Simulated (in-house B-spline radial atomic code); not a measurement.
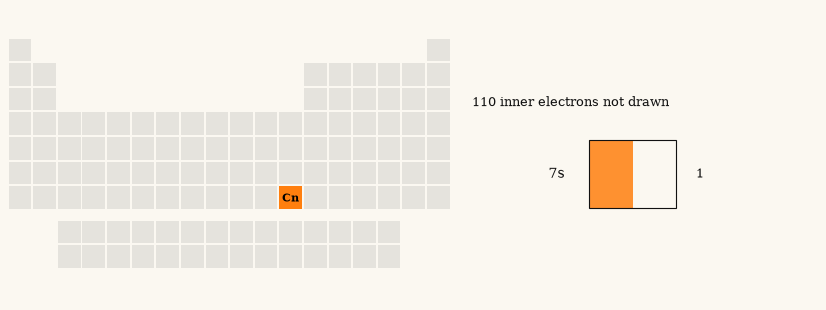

Fig. 1: Left, the place of copernicium in the periodic table; right, the outer shells as the input fills them: a box for each of the 2l + 1 orbitals, shaded by the share of the shell that is filled, with the electron count at the right.

# Run report: Cn⁺, RPA and GW calculation

- system: Cn⁺, configuration [Rn] 5f14 6d10 7s1.
- method: RPA, second-order and SOSEX correlation energies and G0W0 (contour deformation) on a scalar-relativistic (spin-free one-electron X2C) mean field, all electrons, B-spline basis (in-house B-spline radial atomic code)

**Input file**
```
Z = 112
electrons = 111.0
configuration = [Rn] 5f14 6d10 7s1
hamiltonian = x2c
method = r2scan
lmax = 9
frozen_shells = 1
rms_radius = 6.071585889341805
spin_polarised = True
box_radius = 23.78
intervals = 69
```

Hardware: 1 thread of Arm Neoverse V1, 24 GiB of memory available, shared host.

Launched within a batch (the task file carries these settings):
```bash
python <driver script> task.json out
```

The program writes its results to a structured record and prints no log; tables and figures of this report are taken from that record.

**What the run reported**

- outcome: refused by the program

**Diagnosis**

The program refused the input; the driver noted: an empty level lies below or at an occupied one.

The calculation behind this lasted 0.7 s of wall time on one thread of Arm Neoverse V1. The machine was shared with other jobs, which can slow a run.
